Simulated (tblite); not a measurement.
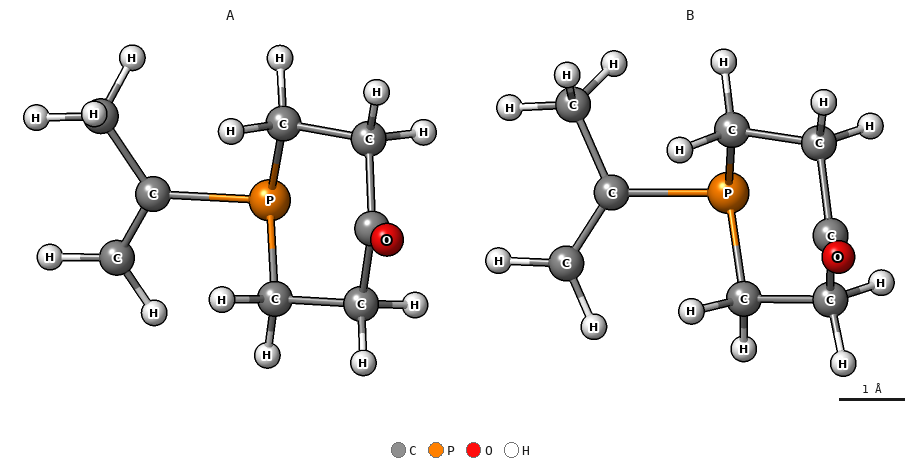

Two geometries of C$_{8}$H$_{13}$OP, drawn at one scale. One is the start of a relaxation, the other its converged end. Style: ball-and-stick. Shown at a tilt.

Theory: GFN2-xTB geometry optimisation, gas phase in tblite. 

Question: Which one is relaxed?

Answer: Structure B is the relaxed one. The atom that moves furthest after the best rigid fit is an H atom (1.07 Å). By element the largest moves are H 1.07 Å, C 0.64 Å, O 0.30 Å, P 0.12 Å. Some distances before and after: C–O 1.233 → 1.205 Å, C–C 1.519 → 1.499 Å, C–P 1.853 → 1.835 Å, C–C 1.514 → 1.530 Å. Bond angles that change, for instance: C–C–P 120.9° → 114.2°, C–C–P 118.3° → 123.1°, C–P–C 103.0° → 98.6°. Among other motions, torsion angles change about C–P by about 35°. After 126 geometry steps the energy has fallen by 3.28 kcal/mol.

The GFN2-xTB geometry optimisation behind this (23 atoms in its input) took 0.98 s of wall time on one thread of Arm Neoverse V2, with a peak memory of 0.18 GiB. The host was shared, so the time is rough.
